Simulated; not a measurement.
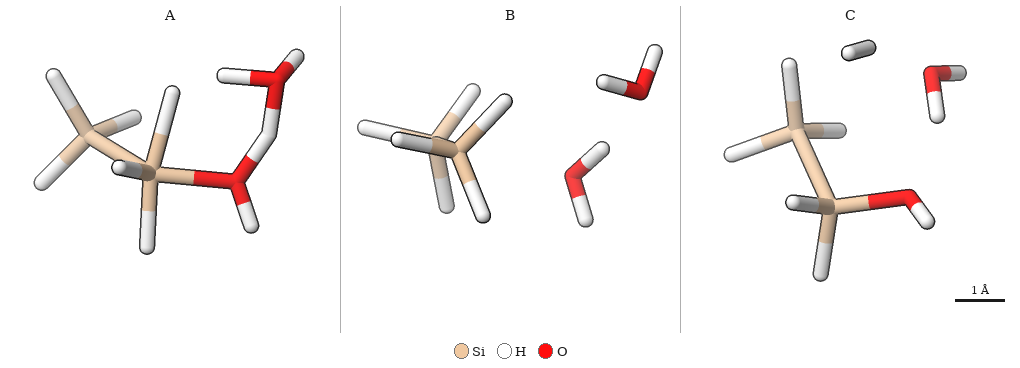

Three geometries of Si₂H₁₀O₂: a saddle point and the two minima that it joins, in shuffled order. The picture is a stick view, seen at a tilt. Sticks join atoms that are closer than about 1.2 times the sum of their covalent radii (a little more with hydrogen).

Stationary points at PBE0-D4/def2-TZVP, single-point energies with wB97M-V, PBE-D4, B97M-V, PBE0-D4 (def2-TZVPP where no basis is named). The energies are electronic, without zero-point or thermal terms, and both ends are the minima reached downhill from the saddle, with any fragments still in contact.

Question: Identify the saddle point and describe the reaction.

Answer: Frame A is the saddle point. Counted by bonded pieces, B holds H₂O + H₂O + Si₂H₆ and C holds H₂ + H₂O + Si₂H₆O. From B over the saddle to C, bonds form: O–Si (3.07 → 1.79 → 1.67 Å), H–H (2.10 → 1.16 → 0.75 Å), H–O (1.85 → 1.17 → 0.97 Å). Bonds break: H–Si (1.49 → 1.73 → 3.84 Å), H–O (0.97 → 1.23 → 1.89 Å), H–O (0.96 → 1.11 → 2.59 Å). The saddle has one imaginary mode, 1178i cm⁻¹. With wB97M-V the barrier is 35.2 kcal/mol from B and 45.2 kcal/mol from C, and C lies 10.0 kcal/mol below B.

```tsv
level	barrier from B (kcal/mol)	barrier from C (kcal/mol)	C less B (kcal/mol)
wB97M-V	35.2	45.2	−10.0
PBE-D4	26.2	34.7	−8.6
B97M-V	31.7	41.1	−9.4
PBE0-D4	30.4	39.0	−8.6
```

Wall-clock times with 14 atoms in the input: PBE-D4/def2-TZVPP (3 runs), 1.3 to 1.4 s each; PBE0-D4/def2-TZVPP (3 runs), 2 to 2.2 s each; wB97M-V/def2-TZVPP (3 runs), 5.5 to 6.5 s each; B97M-V/def2-TZVPP (3 runs), 6.5 s each; PBE0-D4/def2-TZVP vibrational analysis (3 runs), 96 s to 1.9 min each. They ran on 8 threads of Arm Neoverse V1. Each time covers all that its run computed. The hosts were shared, so the times are rough. The program was a development build.
